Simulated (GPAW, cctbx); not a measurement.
# What bonds do to a routine refinement of VRu

VRu, cubic, space group Pm3̄m (No. 221), with a = 3.008 Å. X-ray intensities were simulated from a PBE density from GPAW (a 450 eV cutoff and 8 × 8 × 8 k-points), with known thermal motion and noise (60,000 counts for the strongest reflection, and 1.5 % on top), and then refined in cctbx with spherical atoms, as is usual. The goodness of fit tells how far the misfit exceeds the noise, for three ranges of the data; d is the spacing of the reflecting planes.

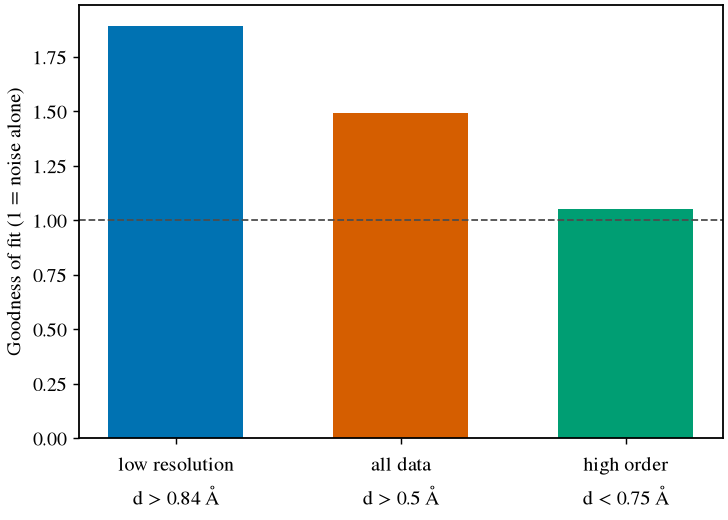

With the low-resolution data alone the goodness of fit is 1.9, with the high-order data 1.1. The shared and shifted outer electrons show at low angles; at high angles the cores do nearly all of the scattering, and they stay spherical. In all three fits the displacement parameters stay within 5 % or three standard uncertainties of the true ones.

The structure is taken as given: this run doesn't tell whether it is the form that the compound takes at room conditions.

What the underlying runs cost (VRu), on shared hosts:

| program | run | level | atoms | k-mesh | cutoff | hardware | runs | wall time |
| --- | --- | --- | --- | --- | --- | --- | --- | --- |
| GPAW | SCF and density | PBE, spin-polarised | 2 | 8×8×8 | 450 eV | 4 MPI ranks of Arm Neoverse V1 | 1 | 14 s |
| cctbx | simulated reflections | – | – | – | – | 1 thread of Arm Neoverse V1 | 1 | 0.35 s |
| cctbx | refinement | – | – | – | – | 1 thread of Arm Neoverse V1 | 3 | 0.39 to 0.42 s each |

Each time is that of one step. Some steps read the files of earlier runs, which need not all be listed here.
